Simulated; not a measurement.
# Calculations on C3H9NO2

**1. Relaxation**

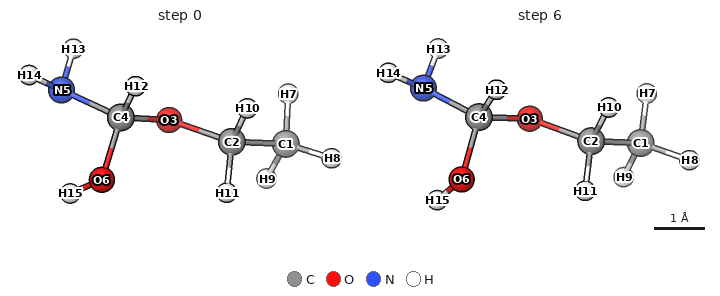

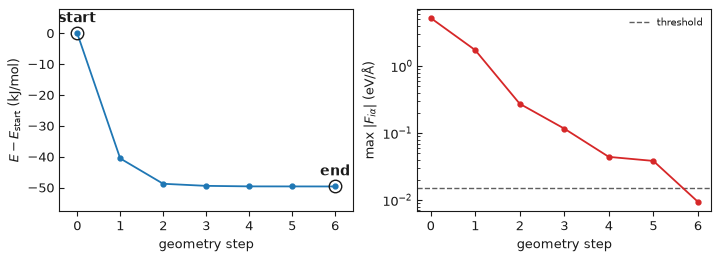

First and last geometry of a relaxation of C$_{3}$H$_{9}$NO$_{2}$, with the history of the run. Style: ball-and-stick. Shown at a tilt.

The run was meant to prepare an end point of a later path (inversion) calculation, from a guessed geometry; whether the relaxed structure still is that end point isn't judged here.

The calculation used an electronic-structure code, RKS PBE0-D4/def2-SVP.

Input file:
```yaml
crystal:
  periodic: [false, false, false]
  atoms:
    - { symbol: C, position_ang: [0.1488, -2.4247, 0.0404] }
    - { symbol: C, position_ang: [0.6429, -0.9685, 0.0599] }
    - { symbol: O, position_ang: [-0.478, -0.0597, -0.0938] }
    - { symbol: C, position_ang: [0.0523, 1.2914, -0.1017] }
    - { symbol: "N", position_ang: [-1.1596, 2.1009, -0.3657] }
    - { symbol: O, position_ang: [0.4741, 1.6869, 1.1444] }
    - { symbol: H, position_ang: [-0.4022, -2.5652, -0.9075] }
    - { symbol: H, position_ang: [0.9447, -3.0947, 0.1255] }
    - { symbol: H, position_ang: [-0.6181, -2.5155, 0.8793] }
    - { symbol: H, position_ang: [1.3582, -0.8241, -0.7389] }
    - { symbol: H, position_ang: [1.1508, -0.7924, 1.0334] }
    - { symbol: H, position_ang: [0.7594, 1.4378, -0.8544] }
    - { symbol: H, position_ang: [-1.6948, 1.7229, -1.1576] }
    - { symbol: H, position_ang: [-0.8527, 3.0308, -0.6308] }
    - { symbol: H, position_ang: [-0.3477, 1.9233, 1.5969] }
basis:
  gaussian: { orbitals: def2-SVP }
hamiltonian:
  xc: pbe0
  dispersion: d4
relax:
  f_tol: 0.015
  max_steps: 40
output:
  orbitals: {}
```

Run as
```bash
dft run input.yaml --threads 2 --pin off --max-ram 3072MiB --backend cpu --events-out ev --progress --plain --runs-dir out
```

Read the history and describe the run.

It converged. After 6 geometry steps the energy has fallen by 49.6 kJ/mol. The largest force component goes from 5.3 to 0.0094 eV/Å. The largest move after the best rigid fit is that of H15, 0.20 Å. By element the largest moves are H 0.20 Å, C 0.11 Å, O 0.10 Å, N 0.06 Å. Some distances before and after: C4–H12 1.043 → 1.114 Å, O3–C4 1.451 → 1.391 Å, C1–H8 1.044 → 1.100 Å, C4–N5 1.481 → 1.430 Å. Among the angles between lasting bonds that change: O6–C4–H12 114.0° → 104.3°, C2–O3–C4 107.5° → 114.3°, H8–C1–H9 113.7° → 108.4°.

```json
{"step": "0", "E − E(0), kJ/mol": "0.00", "largest force component, eV/Å": "5.2541"}
{"step": "1", "E − E(0), kJ/mol": "-40.53", "largest force component, eV/Å": "1.7400"}
{"step": "2", "E − E(0), kJ/mol": "-48.74", "largest force component, eV/Å": "0.2747"}
{"step": "3", "E − E(0), kJ/mol": "-49.42", "largest force component, eV/Å": "0.1169"}
{"step": "4", "E − E(0), kJ/mol": "-49.59", "largest force component, eV/Å": "0.0442"}
{"step": "5", "E − E(0), kJ/mol": "-49.60", "largest force component, eV/Å": "0.0385"}
{"step": "6", "E − E(0), kJ/mol": "-49.61", "largest force component, eV/Å": "0.0094"}
```

**2. Relaxation**

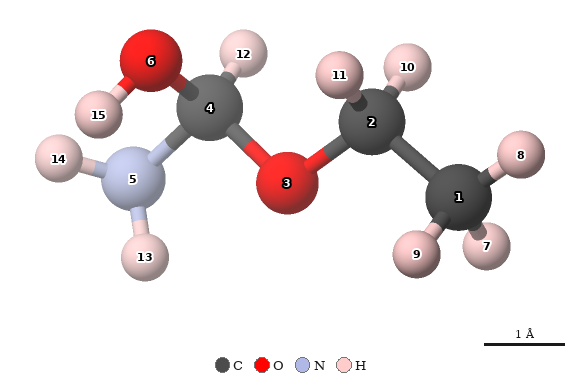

Starting structure of C$_{3}$H$_{9}$NO$_{2}$. Style: ball-and-stick. Shown from a free direction.

The run was meant to prepare an end point of a later path (inversion) calculation, from a guessed geometry; whether the relaxed structure still is that end point isn't judged here.

Computed with RKS PBE0-D4/def2-SVP.

Input file:
```yaml
crystal:
  periodic: [false, false, false]
  atoms:
    - { symbol: C, position_ang: [0.1488, -2.4247, 0.0404] }
    - { symbol: C, position_ang: [0.6429, -0.9685, 0.0599] }
    - { symbol: O, position_ang: [-0.478, -0.0597, -0.0938] }
    - { symbol: C, position_ang: [0.0523, 1.2914, -0.1017] }
    - { symbol: "N", position_ang: [-1.1596, 2.1009, -0.3657] }
    - { symbol: O, position_ang: [0.4741, 1.6869, 1.1444] }
    - { symbol: H, position_ang: [-0.4022, -2.5652, -0.9075] }
    - { symbol: H, position_ang: [0.9447, -3.0947, 0.1255] }
    - { symbol: H, position_ang: [-0.6181, -2.5155, 0.8793] }
    - { symbol: H, position_ang: [1.3582, -0.8241, -0.7389] }
    - { symbol: H, position_ang: [1.1508, -0.7924, 1.0334] }
    - { symbol: H, position_ang: [0.7594, 1.4378, -0.8544] }
    - { symbol: H, position_ang: [-2.01428, 1.54431, -0.23862] }
    - { symbol: H, position_ang: [-1.18426, 2.84546, 0.32293] }
    - { symbol: H, position_ang: [-0.3477, 1.9233, 1.5969] }
basis:
  gaussian: { orbitals: def2-SVP }
hamiltonian:
  xc: pbe0
  dispersion: d4
relax:
  f_tol: 0.015
  max_steps: 40
output:
  orbitals: {}
```

Launched with:
```bash
dft run input.yaml --threads 2 --pin off --max-ram 3072MiB --backend cpu --events-out ev --progress --plain --runs-dir out
```

Question: Predict the outcome.

Answer: Over 7 accepted moves (8 points after the start) the energy falls by 17.4 kcal/mol. Largest force component: 5.8 eV/Å at the start, 0.0093 eV/Å at the end. The line search rejected the trial step at point 3 of the run, counted from 0. The largest move after the best rigid fit is that of H14, 0.59 Å. By element the largest moves are H 0.59 Å, N 0.15 Å, C 0.13 Å, O 0.11 Å. Near-neighbour distances that change, for instance: C4–H12 1.043 → 1.108 Å, O3–C4 1.451 → 1.387 Å, C4–N5 1.481 → 1.425 Å, C1–H8 1.044 → 1.100 Å. Among the angles between lasting bonds that change: O6–C4–H12 114.0° → 103.5°, N5–C4–O6 104.8° → 115.2°, C2–O3–C4 107.5° → 114.8°. Among other motions, groups turn about C4–N5 by about 30°, C4–O6 by about 25°. The run took 23 s on 2 threads of Intel(R) Xeon(R) 6975P-C (Granite Rapids), with other jobs on the host, peak memory 0.34 GiB.

History of the run:

```tsv
step	E − E(0), kcal/mol	largest force component, eV/Å	note
0	0.00	5.7916	
1	-13.08	1.5155	
2	-15.79	0.7523	
3	-13.05	2.6375	rejected
4	-16.75	0.2808	
5	-17.07	0.1740	
6	-17.33	0.1230	
7	-17.37	0.0467	
8	-17.37	0.0093
```

The structure at the end:

```xyz
15

C     0.1106   -2.3471    0.0574
C     0.6591   -0.9420    0.0318
O    -0.4150   -0.0415   -0.1059
C    -0.0625    1.2983   -0.0456
N    -1.2133    2.0205   -0.4740
O     0.4197    1.6420    1.2282
H    -0.4486   -2.5622   -0.8652
H     0.9265   -3.0790    0.1492
H    -0.5733   -2.4808    0.9089
H     1.3642   -0.8145   -0.8139
H     1.2224   -0.7204    0.9560
H     0.7920    1.5196   -0.7150
H    -2.0486    1.6458   -0.0272
H    -1.1201    3.0049   -0.2403
H    -0.2860    1.4415    1.8576
```

After the run, drawn alike:

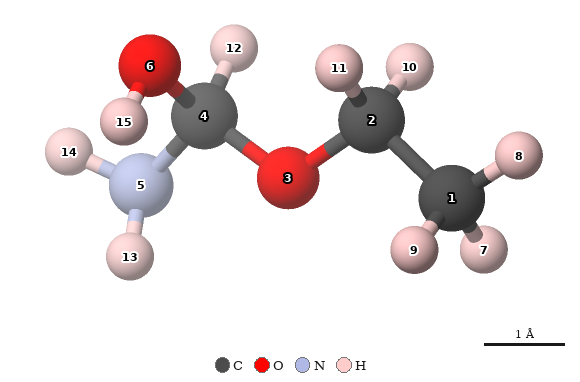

**3. Path**

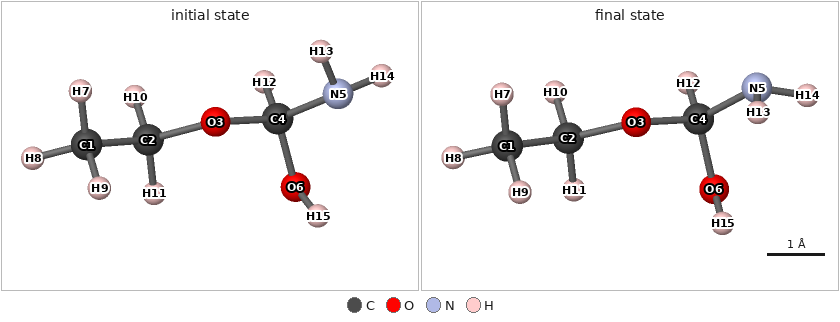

The two relaxed end points of a path for C₃H₉NO₂. A ball-and-stick model, seen from a free direction.

Theory: RKS PBE0-D4/def2-SVP.

The input:
```yaml
crystal:
  periodic: [false, false, false]
  atoms:
    - { symbol: C, position_ang: [0.082494, -2.341322, 0.044634] }
    - { symbol: C, position_ang: [0.655183, -0.945492, 0.046657] }
    - { symbol: O, position_ang: [-0.394863, -0.026379, -0.131944] }
    - { symbol: C, position_ang: [-0.001304, 1.307699, -0.097149] }
    - { symbol: "N", position_ang: [-1.180383, 2.056305, -0.405384] }
    - { symbol: O, position_ang: [0.493495, 1.703333, 1.135353] }
    - { symbol: H, position_ang: [-0.434896, -2.548994, -0.903995] }
    - { symbol: H, position_ang: [0.879745, -3.087488, 0.177337] }
    - { symbol: H, position_ang: [-0.644615, -2.459956, 0.86156] }
    - { symbol: H, position_ang: [1.402249, -0.829663, -0.76565] }
    - { symbol: H, position_ang: [1.181299, -0.735721, 0.995239] }
    - { symbol: H, position_ang: [0.853427, 1.451964, -0.796947] }
    - { symbol: H, position_ang: [-1.684591, 1.621521, -1.173753] }
    - { symbol: H, position_ang: [-0.944037, 3.010456, -0.663312] }
    - { symbol: H, position_ang: [-0.285104, 1.772937, 1.706753] }
basis:
  gaussian: { orbitals: def2-SVP }
hamiltonian:
  xc: pbe0
  dispersion: d4
neb:
  order_check: false
  images: 9
  f_tol: 0.05
  max_iterations: 49
  initial_path: idpp
  final_atoms:
    - { symbol: C, position_ang: [0.08237782, -2.32691894, 0.0584581] }
    - { symbol: C, position_ang: [0.67734349, -0.94080494, 0.03562831] }
    - { symbol: O, position_ang: [-0.34112743, -0.01834658, -0.27330231] }
    - { symbol: C, position_ang: [0.04680793, 1.31234418, -0.23192039] }
    - { symbol: "N", position_ang: [-1.01869166, 2.04450112, -0.83020172] }
    - { symbol: O, position_ang: [0.3833768, 1.70517661, 1.07411457] }
    - { symbol: H, position_ang: [-0.36853684, -2.57164375, -0.9146011] }
    - { symbol: H, position_ang: [0.85591616, -3.0760293, 0.28262066] }
    - { symbol: H, position_ang: [-0.70326829, -2.39880743, 0.82534531] }
    - { symbol: H, position_ang: [1.4832039, -0.87525568, -0.72272327] }
    - { symbol: H, position_ang: [1.13234605, -0.68949297, 1.01054166] }
    - { symbol: H, position_ang: [0.98283656, 1.47599658, -0.80146231] }
    - { symbol: H, position_ang: [-1.91402483, 1.71611295, -0.47197342] }
    - { symbol: H, position_ang: [-0.92104091, 3.03629159, -0.63230857] }
    - { symbol: H, position_ang: [-0.39941974, 1.55607656, 1.62118346] }
```

Command:
```bash
dft run input.yaml --threads 2 --pin off --max-ram 3072MiB --backend cpu --events-out ev --progress --plain --runs-dir out
```

### What barrier does the band find between them, and by what path?

The energy climbs by 16.2 kJ/mol to image 5 and then falls by 10.2 kJ/mol, so the end point sits at +6.0 kJ/mol. The motion is an umbrella inversion at N5. No bond forms or breaks between the ends. Bond angles that change up to the highest image, for instance: H13–N5–H14 109.0° → 120.3°, C4–N5–H14 110.8° → 120.4°. The band is converged. At the top, the vibrational analysis gives one imaginary mode (586i cm⁻¹), as a transition state must have.

Energies of the converged images:

```csv
image,path (Å),E (kJ/mol)
0,0.00,0.0
1,0.14,0.2
2,0.28,1.1
3,0.41,5.6
4,0.55,12.8
5,0.69,16.2
6,0.82,13.7
7,0.94,9.2
8,1.07,6.8
9,1.20,6.2
10,1.32,6.0
```

The geometry at the top of the path:

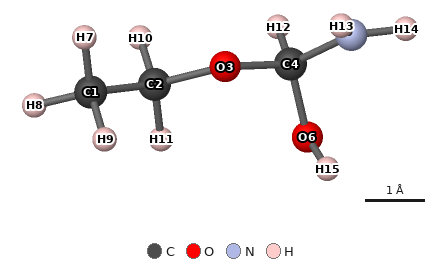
